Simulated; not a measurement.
A series of calculations on C$_{2}$H$_{4}$BClO$_{2}$

Part 1: Relaxation

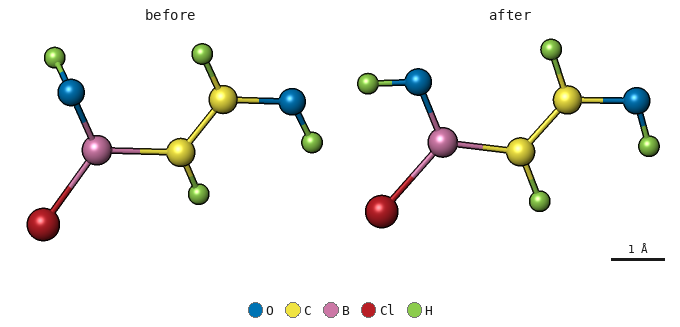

The structure of C$_{2}$H$_{4}$BClO$_{2}$ before (left) and after (right) a relaxation, at one scale.

A ball-and-stick model, seen at a tilt.

The run was meant to prepare an end point of a later path (hydrogen shift) calculation, from a guessed geometry; whether the relaxed structure still is that end point isn't judged here.

All numbers below come from an electronic-structure code, RKS PBE-D4/def2-SVP.

Input
```yaml
crystal:
  periodic: [false, false, false]
  atoms:
    - { symbol: O, position_ang: [-1.7812, -1.2928, 1.0816] }
    - { symbol: C, position_ang: [-0.9073, -0.2706, 0.7173] }
    - { symbol: C, position_ang: [-0.1559, -0.4139, -0.3674] }
    - { symbol: B, position_ang: [1.0019, 0.6806, -0.7772] }
    - { symbol: O, position_ang: [1.0868, 1.8928, -0.0174] }
    - { symbol: Cl, position_ang: [1.9667, 0.4158, -2.2737] }
    - { symbol: H, position_ang: [-1.9136, -2.0956, 0.5324] }
    - { symbol: H, position_ang: [-0.7937, 0.6357, 1.3301] }
    - { symbol: H, position_ang: [-0.2019, -1.2901, -0.9199] }
    - { symbol: H, position_ang: [1.7812, 1.687, 0.6971] }
basis:
  gaussian: { orbitals: def2-SVP }
hamiltonian:
  xc: pbe
  dispersion: d4
relax:
  f_tol: 0.02
  max_steps: 50
```

Command:
```bash
dft run input.yaml --threads 2 --pin off --max-ram 3072MiB --backend cpu --events-out ev --progress --plain --runs-dir out
```

**Describe what moved and what it gained.**

H10 moves most after the best rigid fit: 0.89 Å. Largest moves by element: H 0.89 Å, O 0.40 Å, Cl 0.25 Å, B 0.21 Å, C 0.14 Å. Among the contacts that change: C3–B4 1.645 → 1.536 Å, C3–H9 1.037 → 1.105 Å, B4–O5 1.433 → 1.366 Å, O1–C2 1.393 → 1.346 Å. Among the angles between lasting bonds that change: C2–O1–H7 122.6° → 108.5°, O1–C2–H8 121.6° → 110.9°, O1–C2–C3 119.3° → 127.4°. Among other motions, groups turn about B4–O5 by about 90°. The energy falls by 1.244 eV in 9 geometry steps. Largest force component: 3.6 eV/Å at the start, 0.013 eV/Å at the end.

Part 2: Relaxation

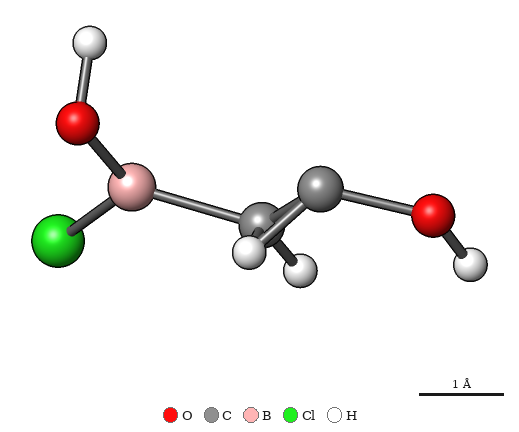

Starting structure of C₂H₄BClO₂. Style: ball-and-stick. Shown from a free direction.

The run was meant to prepare an end point of a later path (hydrogen shift) calculation, from a guessed geometry; whether the relaxed structure still is that end point isn't judged here.

Theory: RKS PBE-D4/def2-SVP.

Input file:
```yaml
crystal:
  periodic: [false, false, false]
  atoms:
    - { symbol: O, position_ang: [-1.7812, -1.2928, 1.0816] }
    - { symbol: C, position_ang: [-0.9073, -0.2706, 0.7173] }
    - { symbol: C, position_ang: [-0.1559, -0.4139, -0.3674] }
    - { symbol: B, position_ang: [1.0019, 0.6806, -0.7772] }
    - { symbol: O, position_ang: [1.0868, 1.8928, -0.0174] }
    - { symbol: Cl, position_ang: [1.9667, 0.4158, -2.2737] }
    - { symbol: H, position_ang: [-1.9136, -2.0956, 0.5324] }
    - { symbol: H, position_ang: [-0.9562, 0.31882, -0.26372] }
    - { symbol: H, position_ang: [-0.2019, -1.2901, -0.9199] }
    - { symbol: H, position_ang: [1.7812, 1.687, 0.6971] }
basis:
  gaussian: { orbitals: def2-SVP }
hamiltonian:
  xc: pbe
  dispersion: d4
relax:
  f_tol: 0.02
  max_steps: 50
output:
  orbitals: {}
```

Command:
```bash
dft run input.yaml --threads 2 --pin off --max-ram 3072MiB --backend cpu --events-out ev --progress --plain --runs-dir out
```

Q: Predict the outcome.

A: The largest move after the best rigid fit is that of H10, 1.17 Å. Largest moves by element: H 1.17 Å, O 0.74 Å, C 0.48 Å, Cl 0.23 Å, B 0.15 Å. Some distances before and after: C2–H8 1.146 → 2.107 Å, C2–C3 1.327 → 1.476 Å, O1–C2 1.393 → 1.302 Å, B4–O5 1.433 → 1.345 Å. Bond angles that change, for instance: C2–C3–H8 55.5° → 108.0°, C2–C3–B4 122.0° → 103.7°, H8–C3–H9 125.9° → 108.8°. Among other motions, groups turn about B4–O5 by about 85°. After 16 accepted moves (17 points after the start) the energy has fallen by 68.2 kcal/mol. The largest force component goes from 6.7 to 0.01 eV/Å. The line search rejected the trial step at point 10 of the run, counted from 0.

Step by step:

```csv
step,"E − E(0), kcal/mol","largest force component, eV/Å",note
0,0.00,6.6741,
1,-25.67,2.4774,
2,-32.53,1.7314,
3,-38.03,1.1238,
4,-43.24,0.7227,
5,-50.04,0.9168,
6,-55.92,2.1875,
7,-61.84,1.7209,
8,-63.93,1.7713,
9,-67.08,0.5605,
10,-65.65,0.9705,rejected
11,-67.99,0.2411,
12,-68.09,0.1353,
13,-68.17,0.1019,
14,-68.20,0.0813,
15,-68.21,0.0554,
16,-68.22,0.0271,
17,-68.22,0.0100,
```

Final geometry:

```xyz
10

O    -1.1146   -1.1911    1.3865
C    -0.7348   -0.0690    0.8453
C    -0.4608   -0.1237   -0.6035
B     1.0035    0.5393   -0.7397
O     1.4314    1.3511    0.2430
Cl    2.0165    0.2264   -2.1579
H    -1.2265   -1.9277    0.7127
H    -1.1007    0.6413   -1.1046
H    -0.6057   -1.1096   -1.1177
H     0.7122    1.2950    0.9449
```

The end point in the same view:

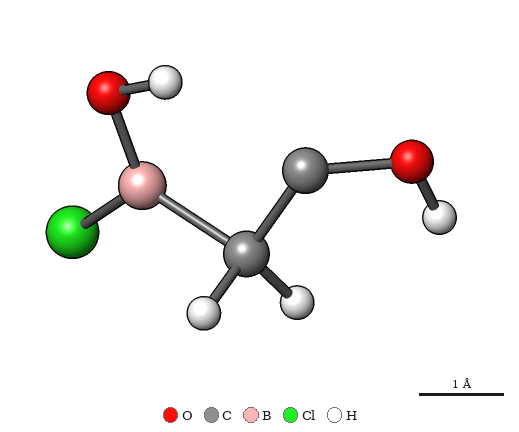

Part 3: Path

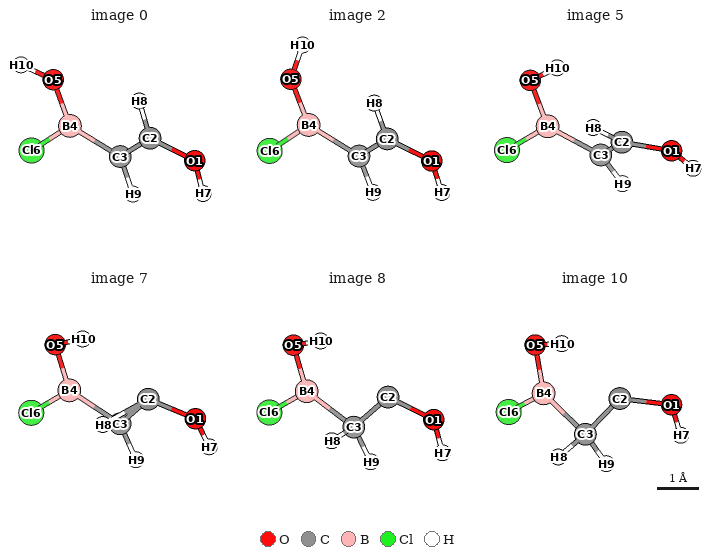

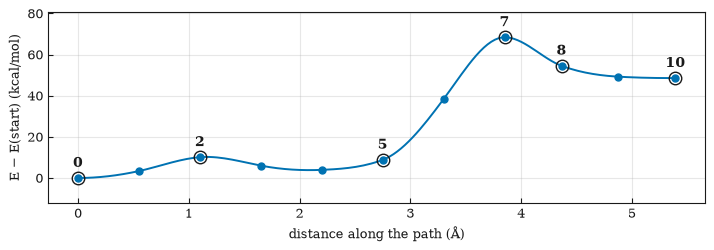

NEB run on C2H4BClO2. Images are numbered from 0 (start) to 10 (end). Style: ball-and-stick. Shown from a free direction.

These are results of RKS PBE-D4/def2-SVP, not measurements. Set-up: 9 movable images; climbing image; force threshold 0.05 eV/Å; iteration limit 57; starting path through a guess of the saddle point.

Read off the barrier and say what moves.

The energy climbs by 68.4 kcal/mol to image 7 and then falls by 19.9 kcal/mol, so the end point sits at +48.6 kcal/mol. The profile has 2 maxima (images 2, 7) with a dip at image 4 (+4.0 kcal/mol), so the process runs in steps. The path has more than one stage, and so few images may leave a stage unresolved. Breaking: C2–H8 (1.10 → 1.31 at the top → 2.11 Å). Forming: C3–H8 (2.16 → 1.35 at the top → 1.12 Å). The band converged in 16 iterations. The largest component of the band force went from 28 to 0.037 eV/Å. The climbing image converged on the top of the path. Its vibrational analysis gives one imaginary mode (1335i cm⁻¹), as a transition state must have.

Wall-clock times: PBE-D4/def2-SVP relaxation (2 runs, 10 atoms), 23 to 48 s each; PBE-D4/def2-SVP vibrational analysis, 70 s; PBE-D4/def2-SVP path search (10 atoms), 4.6 min. They ran on 2 threads of AMD EPYC 7R43 (Zen 3). The times give a sense of scale, and aren't a controlled comparison. The hosts were shared, so the times are rough. The program was a development build.
